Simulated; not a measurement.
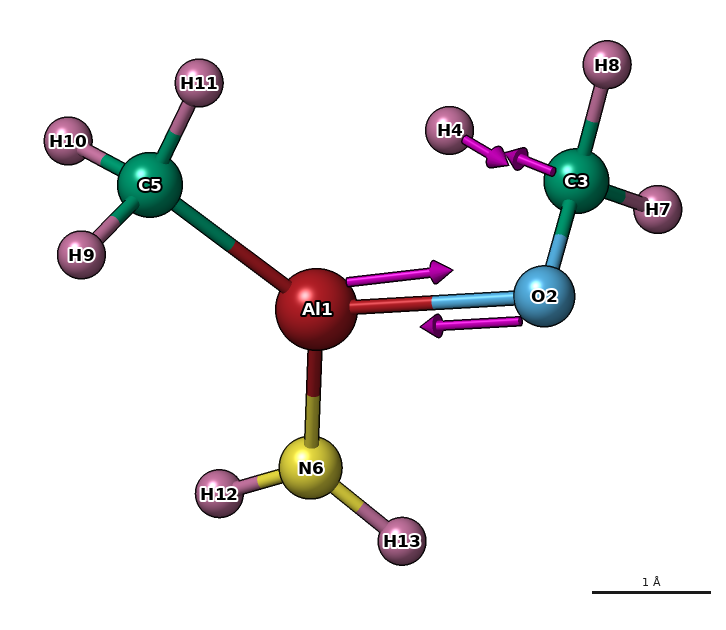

Arrows show the forces on the atoms, 0.3 Å of arrow for 1 eV/Å; forces under a tenth of the largest aren't drawn. Level of theory: PBE0-D4/def2-SVP.

Q: Which bond do the forces act along most?

A: Al1–O2, now 2.177 Å: the forces pull its atoms together, so a first step downhill shortens it.

List the force components in the frame of the picture (x right, y up, z towards the viewer), in eV/Å.

```tsv
atom	Fx	Fy	Fz
Al1	3.02	0.35	1.38
O2	−2.88	−0.16	−1.47
C3	−1.41	0.56	−1.00
H4	1.27	−0.75	1.08
C5	−0.02	0.02	0.01
N6	0.00	0.01	0.01
H7	0.00	0.00	0.00
H8	0.00	0.00	0.00
H9	0.02	0.02	−0.02
H10	0.02	−0.01	0.02
H11	−0.01	−0.02	−0.02
H12	0.00	0.00	0.00
H13	0.00	0.00	0.00
```

Run time: the PBE0-D4/def2-SVP run behind this (13 atoms in its input) needed 89 s on 8 threads of virtual AMD Turin. The host was shared, so the time is rough. The program was a development build.
